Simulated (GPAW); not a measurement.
## WSeS (2H monolayer (Janus)): G0W0 on several meshes in GPAW

How does the mesh move the gap of WSeS (2H monolayer (Janus))?

Calculated with GPAW 26.7.0; PBE and many-body steps on it, plane waves.

## Step 1: The structure

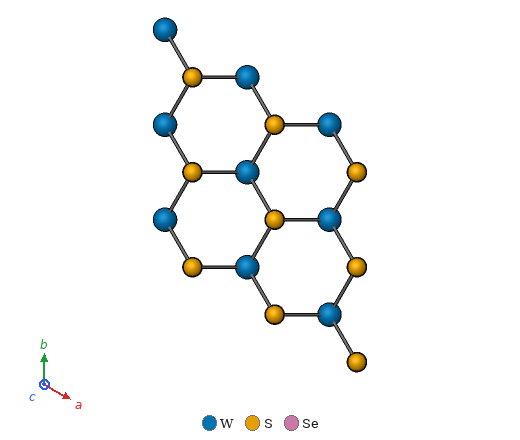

The cell as given, from above (tungsten blue, sulfur orange, selenium pink). 3×3×1 cells are drawn.

The cell holds 3 atoms: 1 W, 1 S and 1 Se. Its edges and angles: a = 3.251 Å, b = 3.251 Å, c = 14.600 Å, α = 90.0°, β = 90.0°, γ = 120.0°. Vacuum lies along c.

Structure file:

```cif
data_structure
_symmetry_space_group_name_H-M 'P 1'
_symmetry_Int_Tables_number 1
_cell_length_a 3.2510
_cell_length_b 3.2510
_cell_length_c 14.6000
_cell_angle_alpha 90.000
_cell_angle_beta 90.000
_cell_angle_gamma 120.000
_cell_volume 133.63
loop_
_atom_site_label
_atom_site_type_symbol
_atom_site_fract_x
_atom_site_fract_y
_atom_site_fract_z
_atom_site_occupancy
W1 W 0.33333 0.66667 0.50401 1
S2 S 0.66667 0.33333 0.60937 1
Se3 Se 0.66667 0.33333 0.38662 1
```

The structure was relaxed with PBE. The runs that relaxed it are not among those shown. Spin-orbit coupling is left out unless a step names it.

## Step 2: Empty states on the mesh, 9×9×1 mesh, 151 bands

This step: GPAW 26.7.0; DFT, PBE, plane waves, PAW.

The sums over transitions need many empty states on a uniform mesh; this step solves for them.

The input, run.py:

```python
import json
import numpy as np
from gpaw.mpi import world
from gpaw import GPAW

calc = GPAW('gs.gpw').fixed_density(kpts={'size': (9, 9, 1), 'gamma': True},
    nbands=176,
    convergence={'bands': 151},
    txt='nscf.txt')
calc.write('full.gpw', mode='all')
res = {}
kpts = calc.get_ibz_k_points()
res['kpts'] = kpts
res['eigenvalues'] = [calc.get_eigenvalues(kpt=k) for k in range(len(kpts))]
res['n_electrons'] = calc.get_number_of_electrons()

if world.rank == 0:
    with open('result.json', 'w') as f:
        json.dump(res, f, default=lambda x: x.tolist())
```

Launch:

```sh
> mpirun -n 4 gpaw python run.py
```

Numbers of over 12 decimals in the logs are rounded to 6 here.

Output:

```text
Diagonalizing LCAO Hamiltonian
Converting LCAO to pw mode
convergence criteria:
- Maximum integral of absolute [eigenst]ate change: 4e-08 eV^2 / valence electron
maximum number of iterations: 100

SCF iterations
|iter     |     time |      energy | eigst |  dens |
|iter:   1|  |             | +4.17 |       |
|iter:   2|  |             | +2.97 |       |
|iter:   3|  |             | +1.84 |       |
[...]
|iter:  13|  |             | -6.54 |       |
|iter:  14|  |             | -7.13 |       |
|iter:  15|  |             | -7.72c|       |
SCF steps: 15
  __  _  _
 | _ |_)|_||  |
 |__||  | ||/\| - 26.7.0

Input parameters:
  mode=PW(ecut=450.000000),
  convergence={'bands': 151},
  gpts=array([16, 16, 72]),
  kpts=MonkhorstPack(size=(9, 9, 1), gamma=True),
  maxiter=100,
  nbands=176,
  occupations=Occupations(name='fermi-dirac', width=0.001, fixmagmom=False),
  parallel={},
  xc=XC(name='PBE')
# Writing to full.gpw (mode='all')
  [... matrices ...]

timing:  # [seconds]
  Total: 0.049  # ━━━━━━━━━━━━━━━━━━━━━━━━━━━━━━━━━━━━━━━━━━━━━━━━━━━━━━━━━━━
```

Elapsed: 46 s, on 4 MPI ranks of Arm Neoverse V1, shared host; peak memory 0.92 GiB; 3.1 min of CPU time.

This step gave:

* gap: 1.700 eV
* k of the valence top: 0.3333, 0.3333, 0
* k of the conduction bottom: 0.3333, 0.3333, 0
* least direct gap: 1.700 eV
* k points computed: 12
* lowest point of the top converged band, above the valence top: 55.7500 eV

On this mesh the gap is 1.700 eV.

## Step 3: 9×9×1

Now the one-shot GW correction: screening in the RPA, then the self-energy of the levels asked for.

This step: G0W0 on PBE, plane waves, PAW.

The input, run.py:

```python
import json
import numpy as np
from gpaw.mpi import world
from gpaw.response.g0w0 import G0W0

gw = G0W0('full.gpw',
    filename='gw',
    kpts=[0, 6],
    bands=(11, 15),
    ecut=36,
    nbands=65,
    truncation='2D',
    integrate_gamma='sphere',
    q0_correction=True,
    frequencies={'type': 'nonlinear', 'domega0': 0.15, 'omega2': 15.0},
    eta=0.1,
    nblocksmax=True)
gw.calculate()
res = {mode: {k: v for k, v in r.items() if k != 'sigma_eskwn'}
       for mode, r in gw.all_results.items()}

if world.rank == 0:
    with open('result.json', 'w') as f:
        json.dump(res, f, default=lambda x: x.tolist())
```

Launch:

```sh
> mpirun -n 4 gpaw python run.py
```

Output:

```text
Using integrator: PointIntegrator
NonLinearFrequencyDescriptor(from 0.000 to 106.126 eV, 181 points)
Nonperiodic BCs:  [False False  True]
Using integrator: PointIntegrator
NonLinearFrequencyDescriptor(from 0.000 to 106.126 eV, 181 points)
Nonperiodic BCs:  [False False  True]
Applying analytical 2D correction to W:
    Evaluating Gamma point contribution to W on a 19x19x1 grid
  ___  _ _ _
 |   || | | |
 | | || | | |
 |__ ||_____|
 |___|

BZ k-points: Symmetries present (total): 6

  [... matrices ...]
81 k-points: 9 x 9 x 1 Monkhorst-Pack grid
12 k-points in the irreducible part of the Brillouin zone
       k-points in crystal coordinates                weights
   0:     0.00000000    0.00000000    0.00000000          1/81
   1:     0.11111111    0.00000000    0.00000000          6/81
   2:     0.22222222   -0.11111111    0.00000000          6/81
   3:     0.22222222    0.00000000    0.00000000          6/81
   4:     0.33333333   -0.11111111    0.00000000         12/81
   5:     0.33333333    0.00000000    0.00000000          6/81
   6:     0.33333333    0.33333333    0.00000000          2/81
   7:     0.44444444   -0.22222222    0.00000000          6/81
   8:     0.44444444   -0.11111111    0.00000000         12/81
   9:     0.44444444    0.00000000    0.00000000          6/81
          ...
  11:     0.44444444    0.44444444    0.00000000          6/81

Distributing spins, k-points and bands (1 x 2 x 4) over 1 process
Number of blocks: 4

Quasi particle states:
k-points (IBZ indices): [0, 6]
Band range: (11, 15)
  [... matrices ...]
Computational parameters:
Plane wave cut-off: 36 eV
Number of bands: 65
Coulomb cutoff: 2D
Broadening: 0.1 eV

fxc modes: GW
Kernel: RPA
Using full-frequency real axis integration
Summing all q:

Calculating screened Coulomb potential
2D Coulomb truncation
NonLinearFrequencyDescriptor(from 0.000 to 106.126 eV, 181 points)
Removing empty qpoint cache files...

Calculating chi0 body with:
    Ground state adapter containing:
    Number of spins: 1
    Number of kpoints: 81
    Number of irreducible kpoints: 12
    Number of completely occupied states: 13
    Number of partially occupied states: 13
    Occupied states memory: 3.65625 M / cpu

    Linear response parametrization:
    q_c: [0.0, 0.0, 0.0]
    Number of frequency points: 181
    Planewave cutoff: 36.0
    Number of bands: 65
    Number of planewaves: 69
    Broadening (eta): 0.1
    comm.size: 4
    kncomm.size: 1
    blockcomm.size: 4

    Memory estimate of potentially large arrays:
        chi0_wGG: 3.287281 M / cpu
Integrating chi0 body.

Symmetries of q_c:
    Direct symmetries (Uq -> q): 6
    Indirect symmetries (TUq -> q): 6
In total 12 allowed symmetries.

  [... matrices ...]
12 groups of equivalent kpoints. 85.185185% reduction.

Integral kind: spectral function
Integrating chi0 head and wings.

Symmetries of q_c:
    Direct symmetries (Uq -> q): 6
    Indirect symmetries (TUq -> q): 6
In total 12 allowed symmetries.

  [... matrices ...]
12 groups of equivalent kpoints. 85.185185% reduction.

Integral kind: spectral function wings

Calculating chi0 body with:
    Ground state adapter containing:
    Number of spins: 1
    Number of kpoints: 81
    Number of irreducible kpoints: 12
    Number of completely occupied states: 13
    Number of partially occupied states: 13
    Occupied states memory: 3.65625 M / cpu

[... the further q-points ...]

Results:
f:      Occupation numbers
eps:     KS-eigenvalues [eV]
vxc:     KS vxc [eV]
exx:     Exact exchange [eV]
sigma:   Self-energies [eV]
dsigma:  Self-energy derivatives
Z:       Renormalization factors
qp:      QP-energies [eV]

k-point 0 (0): (0.000, 0.000, 0.000)                GW
band       f     eps     vxc     exx   sigma  dsigma       Z      qp
                                                                   GW
  11   1.000  -0.836 -18.322 -19.931   1.919  -0.331   0.752  -0.604
  12   1.000   0.352 -17.034 -18.107   1.315  -0.333   0.750   0.534
  13   0.000   3.323 -18.330 -13.789  -2.748  -0.344   0.744   4.658
  14   0.000   3.323 -18.330 -13.789  -2.748  -0.344   0.744   4.658

k-point 1 (6): (0.333, 0.333, 0.000)                GW
band       f     eps     vxc     exx   sigma  dsigma       Z      qp
                                                                   GW
  11   1.000  -1.880 -16.558 -19.554   2.930  -0.394   0.717  -1.927
  12   1.000   0.422 -17.946 -18.502   0.986  -0.327   0.754   0.746
  13   0.000   2.122 -19.725 -15.743  -2.254  -0.337   0.748   3.415
  14   0.000   3.523 -17.225 -12.519  -3.064  -0.338   0.747   4.750
```

Elapsed: 49 s, on 4 MPI ranks; peak memory 1.8 GiB.

This step gave:

```yaml
g0w0_gap_on_the_points_computed: 2.668 eV
least_direct_g0w0_gap_on_the_computed_points: 2.668 eV
z_at_the_valence_top: 0.7538
z_at_the_conduction_bottom: 0.7482
starting_gap_on_the_mesh: 1.700 eV
k_of_the_valence_top: 0.3333, 0.3333, 0
k_of_the_conduction_bottom: 0.3333, 0.3333, 0
```

The gap on the mesh goes from 1.70 eV to 2.67 eV, a correction of +0.97 eV.

## Step 4: Empty states on the mesh, 6×6×1 mesh, 75 bands

This step: DFT, PBE, plane waves, PAW.

The input, run.py:

```python
import json
import numpy as np
from gpaw.mpi import world
from gpaw import GPAW

calc = GPAW('gs.gpw').fixed_density(kpts={'size': (6, 6, 1), 'gamma': True},
    nbands=87,
    convergence={'bands': 75},
    txt='nscf.txt')
calc.write('full.gpw', mode='all')
res = {}
kpts = calc.get_ibz_k_points()
res['kpts'] = kpts
res['eigenvalues'] = [calc.get_eigenvalues(kpt=k) for k in range(len(kpts))]
res['n_electrons'] = calc.get_number_of_electrons()

if world.rank == 0:
    with open('result.json', 'w') as f:
        json.dump(res, f, default=lambda x: x.tolist())
```

Launch:

```sh
> mpirun -n 4 gpaw python run.py
```

Output:

```text
Diagonalizing LCAO Hamiltonian
Converting LCAO to pw mode
convergence criteria:
- Maximum integral of absolute [eigenst]ate change: 4e-08 eV^2 / valence electron
maximum number of iterations: 100

SCF iterations
|iter     |     time |      energy | eigst |  dens |
|iter:   1|  |             | +3.74 |       |
|iter:   2|  |             | +2.48 |       |
|iter:   3|  |             | +1.38 |       |
[...]
|iter:  11|  |             | -6.14 |       |
|iter:  12|  |             | -6.76 |       |
|iter:  13|  |             | -7.46c|       |
SCF steps: 13
  __  _  _
 | _ |_)|_||  |
 |__||  | ||/\| - 26.7.0

Input parameters:
  mode=PW(ecut=450.000000),
  convergence={'bands': 75},
  gpts=array([16, 16, 72]),
  kpts=MonkhorstPack(size=(6, 6, 1), gamma=True),
  maxiter=100,
  nbands=87,
  occupations=Occupations(name='fermi-dirac', width=0.001, fixmagmom=False),
  parallel={},
  xc=XC(name='PBE')
# Writing to full.gpw (mode='all')
  [... matrices ...]

timing:  # [seconds]
  Total: 0.034  # ━━━━━━━━━━━━━━━━━━━━━━━━━━━━━━━━━━━━━━━━━━━━━━━━━━━━━━━━━━━
```

Elapsed: 13 s, on 4 MPI ranks; peak memory 0.8 GiB; 51 s of CPU time.

Numbers from this step:

```yaml
gap: 1.700 eV
k_of_the_valence_top: 0.3333, 0.3333, 0
k_of_the_conduction_bottom: 0.3333, 0.3333, 0
least_direct_gap: 1.700 eV
k_points_computed: 7
lowest_point_of_the_top_converged_band_above_the_valence_top: 31.26 eV
```

On this mesh the gap is 1.700 eV.

## Step 5: 6×6×1

This step: G0W0 on PBE, plane waves, PAW.

The input, run.py:

```python
import json
import numpy as np
from gpaw.mpi import world
from gpaw.response.g0w0 import G0W0

gw = G0W0('full.gpw',
    filename='gw',
    kpts=[0, 4],
    bands=(11, 15),
    ecut=36,
    nbands=65,
    truncation='2D',
    integrate_gamma='sphere',
    q0_correction=True,
    frequencies={'type': 'nonlinear', 'domega0': 0.15, 'omega2': 15.0},
    eta=0.1,
    nblocksmax=True)
gw.calculate()
res = {mode: {k: v for k, v in r.items() if k != 'sigma_eskwn'}
       for mode, r in gw.all_results.items()}

if world.rank == 0:
    with open('result.json', 'w') as f:
        json.dump(res, f, default=lambda x: x.tolist())
```

Launch:

```sh
> mpirun -n 4 gpaw python run.py
```

Output:

```text
Using integrator: PointIntegrator
NonLinearFrequencyDescriptor(from 0.000 to 106.126 eV, 181 points)
Nonperiodic BCs:  [False False  True]
Using integrator: PointIntegrator
NonLinearFrequencyDescriptor(from 0.000 to 106.126 eV, 181 points)
Nonperiodic BCs:  [False False  True]
Applying analytical 2D correction to W:
    Evaluating Gamma point contribution to W on a 29x29x1 grid
  ___  _ _ _
 |   || | | |
 | | || | | |
 |__ ||_____|
 |___|

BZ k-points: Symmetries present (total): 6

  [... matrices ...]
36 k-points: 6 x 6 x 1 Monkhorst-Pack grid + [1/12,1/12,0.000000]
7 k-points in the irreducible part of the Brillouin zone
       k-points in crystal coordinates                weights
   0:     0.00000000    0.00000000    0.00000000          1/36
   1:     0.16666667    0.00000000    0.00000000          6/36
   2:     0.33333333   -0.16666667    0.00000000          6/36
   3:     0.33333333    0.00000000    0.00000000          6/36
   4:     0.33333333    0.33333333    0.00000000          2/36
   5:     0.50000000    0.33333333    0.00000000         12/36
   6:     0.50000000    0.50000000    0.00000000          3/36

Distributing spins, k-points and bands (1 x 2 x 4) over 1 process
Number of blocks: 4

Quasi particle states:
k-points (IBZ indices): [0, 4]
Band range: (11, 15)
  [... matrices ...]
Computational parameters:
Plane wave cut-off: 36 eV
Number of bands: 65
Coulomb cutoff: 2D
Broadening: 0.1 eV

fxc modes: GW
Kernel: RPA
Using full-frequency real axis integration
Summing all q:

Calculating screened Coulomb potential
2D Coulomb truncation
NonLinearFrequencyDescriptor(from 0.000 to 106.126 eV, 181 points)
Removing empty qpoint cache files...

Calculating chi0 body with:
    Ground state adapter containing:
    Number of spins: 1
    Number of kpoints: 36
[...]
q_c: [1.3877787807814457e-17, 1.3877787807814457e-17, 0.0]
    Number of frequency points: 181
    Planewave cutoff: 36.0
    Number of bands: 65
    Number of planewaves: 69
    Broadening (eta): 0.1
    comm.size: 4
    kncomm.size: 1
    blockcomm.size: 4

    Memory estimate of potentially large arrays:
        chi0_wGG: 3.287281 M / cpu
Integrating chi0 body.

Symmetries of q_c:
    Direct symmetries (Uq -> q): 6
    Indirect symmetries (TUq -> q): 6
In total 12 allowed symmetries.

  [... matrices ...]
7 groups of equivalent kpoints. 80.555556% reduction.

Integral kind: spectral function
Integrating chi0 head and wings.

Symmetries of q_c:
    Direct symmetries (Uq -> q): 6
    Indirect symmetries (TUq -> q): 6
In total 12 allowed symmetries.

  [... matrices ...]
7 groups of equivalent kpoints. 80.555556% reduction.

Integral kind: spectral function wings

Calculating chi0 body with:
    Ground state adapter containing:
    Number of spins: 1
    Number of kpoints: 36
    Number of irreducible kpoints: 7
    Number of completely occupied states: 13
    Number of partially occupied states: 13
[... the further q-points ...]

Results:
f:      Occupation numbers
eps:     KS-eigenvalues [eV]
vxc:     KS vxc [eV]
exx:     Exact exchange [eV]
sigma:   Self-energies [eV]
dsigma:  Self-energy derivatives
Z:       Renormalization factors
qp:      QP-energies [eV]

k-point 0 (0): (0.000, 0.000, 0.000)                GW
band       f     eps     vxc     exx   sigma  dsigma       Z      qp
                                                                   GW
  11   1.000  -0.836 -18.322 -19.925   1.888  -0.334   0.750  -0.623
  12   1.000   0.352 -17.034 -18.086   1.282  -0.339   0.747   0.524
  13   0.000   3.323 -18.330 -13.798  -2.719  -0.350   0.741   4.666
[...]
k-point 1 (4): (0.333, 0.333, 0.000)                GW
band       f     eps     vxc     exx   sigma  dsigma       Z      qp
                                                                   GW
[...]
13   0.000   2.122 -19.725 -15.677  -2.309  -0.339   0.747   3.421
  14   0.000   3.523 -17.225 -12.521  -3.033  -0.344   0.744   4.766
```

Run time: 17 s. Hardware: 4 MPI ranks; peak memory 1.3 GiB.

Numbers from this step:

- G0W0 gap on the points computed: 2.690 eV
- least direct G0W0 gap on the computed points: 2.690 eV
- Z at the valence top: 0.7531
- Z at the conduction bottom: 0.7469
- starting gap on the mesh: 1.700 eV
- k of the valence top: 0.3333, 0.3333, 0
- k of the conduction bottom: 0.3333, 0.3333, 0

Against G0W0 in GPAW (9×9×1 mesh, 65 bands, screening to 36 eV, full frequency, Hilbert transform), the gap moves by +0.022 eV.

## Step 6: Side by side

Times are wall times on 4 MPI ranks of Arm Neoverse V1, shared host, good to a factor of about two.

| run | mesh | bands | screening cutoff (eV) | DFT gap (eV) | gap on the mesh (eV) | direct (eV) | time |
| --- | --- | --- | --- | --- | --- | --- | --- |
| 9×9×1 | 9×9×1 | 65 | 36 | 1.700 | 2.668 | 2.668 | 49 s |
| 6×6×1 | 6×6×1 | 65 | 36 | 1.700 | 2.690 | 2.690 | 17 s |

## Step 7: What came out

```json
{"9×9×1": "2.668 eV", "6×6×1": "2.690 eV", "known limits": "not at the basis limit; no spin-orbit coupling"}
```

In words: 6×6×1: +0.022 eV against 9×9×1. Bands and cutoff are finite, so the gap is not at the basis limit. The miss can reach some tenths of an eV and take either sign; the mesh is an error of its own. These stock PAW sets were not made for GW; the filled d or f shell of Se and W lies in the frozen core, which bears on start and correction. In the G0W0 runs levels were corrected at 2 k points alone, so a gap called «on the mesh» is the least over those, and an edge elsewhere would be missed. Mesh or cutoff lie under what a gap needs, so these runs test behaviour and cost; their gaps are not to be quoted. The many-body steps are scalar-relativistic: spin-orbit coupling is not in them.

[Paths, hosts, dates, memory and timing lines, banners, echoed tables and standing remarks are left out of the program output.]

[Logs are printed without paths, hosts, clocks, repeated set-up lines and the standing remarks that a program may print on its own settings, such as how far it seeks lower states.]

[Runs of the session that timed out or met a known fault of the program may be left out.]

[Hosts, paths, dates, database ids (printed as entryN), source tags and the programs' standing remarks are cut or masked in the printed files.]
